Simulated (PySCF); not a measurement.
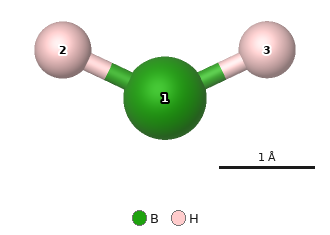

Fig. 1: The input geometry (ball-and-stick view, seen on its broad side; atoms are numbered from 1 in the order of the input). Bond lengths as drawn: B–H 1.19 Å.

## Single-point calculation of BH$_{2}$

- system: BH$_{2}$, multiplicity 2
- method: PBE/cc-pVTZ, UKS (PySCF 2.14.0)

The geometry was optimised with PBE0-D4/def2-TZVP.

### Input (input.py)
```python
from pyscf import gto, dft

system = gto.M(
    atom='B -0.052888 0.002599 -0.050011; H -1.007402 -0.661381 0.208898; H 0.055659 0.900975 -0.824760',
    spin=1,
    max_memory=1860,
    verbose=3,
    basis='cc-pvtz',
)

mf = dft.UKS(system)
mf.xc = 'pbe'
mf.conv_tol = 1e-10
mf.grids.level = 5
mf.kernel()
if not mf.converged:
    mf = mf.newton().run(mf.mo_coeff, mf.mo_occ)

energy = mf.e_tot
print(f'total energy: {energy:.8f} hartree')
```

Launched with:
```bash
OMP_NUM_THREADS=1 python input.py
```

### Output
```
[file] SyntaxWarning: invalid escape sequence '\W'
  S = {(paw_set(r)[0], bool(re.search(r"spin_orbit\W+true|paw_fr", str((r.get("files") or {}).get("input") or "")) or re.search("(?i)spin.orbit\W+(value\W+)?(true|yes)|value\W+spin-orbit", json.dumps(r.get("inputs"), default=str)))) for r in records}

WARN: HOMO -0.167350400294816 >= LUMO -0.167350400294814

converged SCF energy = -25.8827398259018  <S^2> = 0.75174376  2S+1 = 2.001743
total energy: -25.88273983 hartree
```

### Summary

| quantity | value |
| --- | --- |
| outcome | converged |
| total energy | −25.882740 hartree |
| basis functions | 58 |
| ⟨S²⟩ | 0.752 |
| dipole moment | 0.48 D |
| hardware | 1 thread of Arm Neoverse N1, 24 GiB of memory available, shared host |
| wall time | 6.9 s |
| peak memory | 0.29 GiB |
